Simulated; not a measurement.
A correction line for PBE-D4/def2-TZVPP: atomisation energy

The atomisation energy (no zero-point term) in kJ/mol of 8 molecular compounds of Al: x at PBE-D4/def2-TZVPP, y at CCSD(T)/CBS estimate. Shapes, held fixed at every level: PBE0-D4/def2-TZVP. Flexible molecules stand in one conformer, not always the lowest. Programs: an electronic-structure code.

```
                                   molecule  x (kJ/mol)  y (kJ/mol)
                       AlH3 (SMILES [AlH3])         855         899
                                   AlH(OH)2        2167        2181
                               Al(NH2)(SH)2        2597           ?
  AlSiH4SOF (SMILES [F][Al]([SH])[O][SiH3])        3200        3238
AlSiH4ClO2 (SMILES [OH][Al]([Cl])[O][SiH3])        3263        3302
 AlSiNH5OF (SMILES [NH2][Al]([F])[O][SiH3])        3671        3698
               C2H7AlO (SMILES CC[O][AlH2])        3983        3955
        C3H9AlFN (SMILES CC(C)[NH][AlH][F])        5820        5746
```

Task: Fit y = c + s·x to the known rows and predict y for Al(NH2)(SH)2.

Result: 
1. Means of the 7 rows: x = 3279.86, y = 3288.4.
2. Σ(Δx)² = 14224773, Σ(Δx·Δy) = 13901709, so the slope is 13901709/14224773 = 0.97729.
3. Intercept: 3288.4 − (0.97729) × 3279.86 = 83.0. The largest residual of the fit is 30.
4. Al(NH2)(SH)2: 83.0 + 0.97729 × 2597 = 2621 kJ/mol.

CCSD(T)/CBS estimate gives 2579 kJ/mol, so the prediction is off by +42 kJ/mol, more than the largest residual. Uncorrected, PBE-D4/def2-TZVPP misses Al(NH2)(SH)2 by +18 kJ/mol, and the other rows by 38 on average. The line makes this one worse. Left out in turn, the other rows are missed by 37 kJ/mol on average, no better than no correction. The CBS estimate extrapolates MP2 from def2-TZVPP and def2-QZVPP and adds CCSD(T) − MP2 in the triple-zeta set, cores frozen.

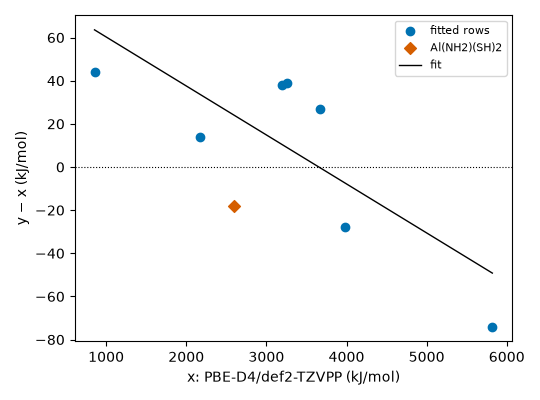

The correction y − x against x, with the fitted line and the withheld molecule.

Timing: 24 timed runs behind this (inputs of 4 to 15 atoms) took 0.4 s to 2.6 min of wall time each (median 12 s), on 2 to 4 threads of various AMD EPYC, Arm Neoverse and Intel Xeon processors (where recorded), plus one NVIDIA H100 GPU for 5 of the runs. For example: PBE-D4/def2-TZVPP single point (8 runs), 0.4 to 15 s each on 2 to 4 threads, plus one NVIDIA H100 GPU for one of the runs; CCSD(T)/def2-TZVPP single point (8 runs), 0.85 s to 2.6 min each on 2 to 4 threads, plus one NVIDIA H100 GPU for 2 of the runs. This isn't a like-for-like benchmark. Some hosts and some GPUs were shared, so the times are rough. The program was a development build.
